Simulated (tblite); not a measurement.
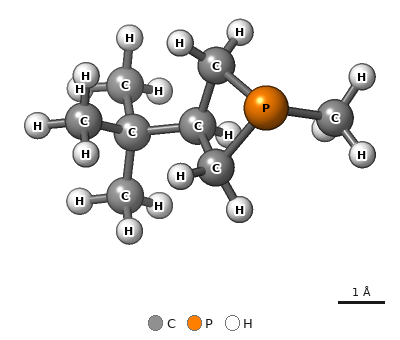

This is the input geometry for a relaxation of C$_{8}$H$_{17}$P. A ball-and-stick model, seen at a tilt.

Theory: GFN2-xTB geometry optimisation, gas phase in tblite.

```xyz
26

C    -1.9180   -1.1779    0.1113
C    -1.2286    0.1922    0.1716
C    -1.7953    1.1057   -0.9016
C    -1.4811    0.8244    1.5530
C     0.3067    0.0709   -0.0262
C     0.8315   -0.5996   -1.3492
P     2.2977   -1.2461   -0.4556
C     3.4174    0.2090   -0.4217
C     1.1382   -0.8697    0.9115
H    -1.5638   -1.8649    0.8836
H    -3.0094   -1.0666    0.2655
H    -1.7920   -1.6608   -0.8584
H    -2.8868    1.2573   -0.7572
H    -1.3230    2.0949   -0.8889
H    -1.6534    0.7001   -1.9040
H    -1.0912    0.1861    2.3785
H    -2.5509    0.9619    1.7437
H    -0.9952    1.7896    1.6489
H     0.6972    1.1075    0.0433
H     0.2550   -1.4340   -1.7254
H     1.0860    0.0878   -2.1584
H     4.1642    0.0825    0.3586
H     3.9427    0.2939   -1.3698
H     2.8940    1.1462   -0.2472
H     1.6074   -0.3800    1.7722
H     0.6295   -1.7879    1.2351
```

Q: Predict the outcome.

A: The energy falls by 19.4 kJ/mol in 56 geometry steps. The largest move after the best rigid fit is that of H20, 0.21 Å. By element the largest moves are H 0.21 Å, C 0.11 Å, P 0.08 Å. Some distances before and after: C6–P7 1.835 → 1.878 Å, C5–C6 1.573 → 1.539 Å, P7–C8 1.836 → 1.856 Å, C1–H11 1.108 → 1.088 Å. Bond angles that change, for instance: C6–P7–C8 102.5° → 98.8°, C8–P7–C9 102.1° → 98.8°, C5–C6–H20 116.3° → 113.1°.

The structure at the end:

```xyz
26

C    -1.8855   -1.2005    0.1050
C    -1.2209    0.1758    0.1815
C    -1.8232    1.0773   -0.9018
C    -1.5011    0.7858    1.5594
C     0.3047    0.1250   -0.0244
C     0.8348   -0.4871   -1.3337
P     2.2708   -1.3187   -0.4544
C     3.4592    0.1074   -0.4401
C     1.1316   -0.7568    0.9287
H    -1.5033   -1.8697    0.8713
H    -2.9578   -1.0975    0.2568
H    -1.7296   -1.6644   -0.8655
H    -2.8983    1.1699   -0.7640
H    -1.3865    2.0731   -0.8596
H    -1.6394    0.6653   -1.8913
H    -1.0841    0.1631    2.3475
H    -2.5728    0.8746    1.7243
H    -1.0600    1.7777    1.6375
H     0.6588    1.1578    0.0523
H     0.1691   -1.2398   -1.7534
H     1.1001    0.2204   -2.1185
H     4.2006   -0.0652    0.3387
H     3.9725    0.1409   -1.4000
H     2.9590    1.0564   -0.2617
H     1.6084   -0.2420    1.7622
H     0.5717   -1.6062    1.3166
```

The end point in the same view:

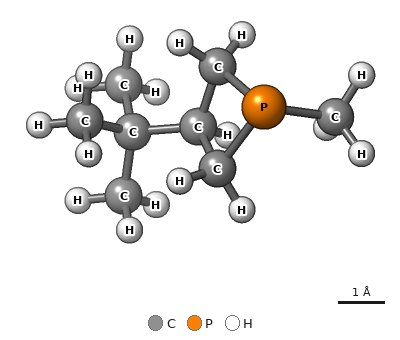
